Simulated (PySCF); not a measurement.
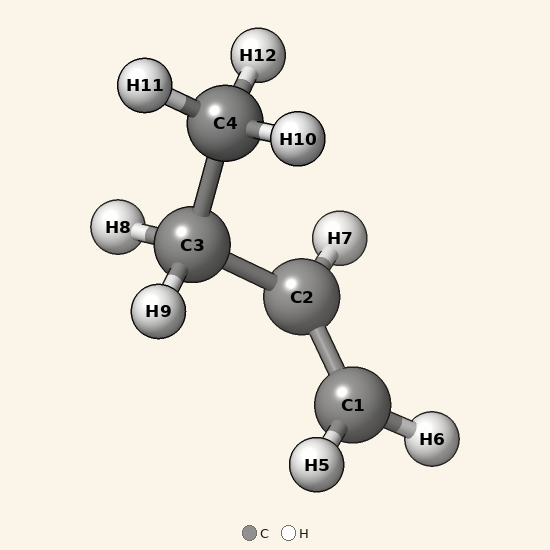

The computed structure is the end point of a GFN2-xTB optimisation. No frequency run is at hand to confirm it as a minimum. Properties computed with delta-SCF UKS SCAN, pcX-2 on the ionised atom, pcseg-1 elsewhere, spin-free X2C (PySCF 2.14.0).

Give the core-electron binding energies (to vacuum) of C1 1s, C2 1s, C3 1s, C4 1s.

```
atom  level  binding energy (eV)
  C1     1s                290.0
  C2     1s                290.4
  C3     1s                290.7
  C4     1s                290.5
```

Time and hardware: the PySCF run behind this (12 atoms in its input) took 20 s (wall time) on one thread (processor not recorded).
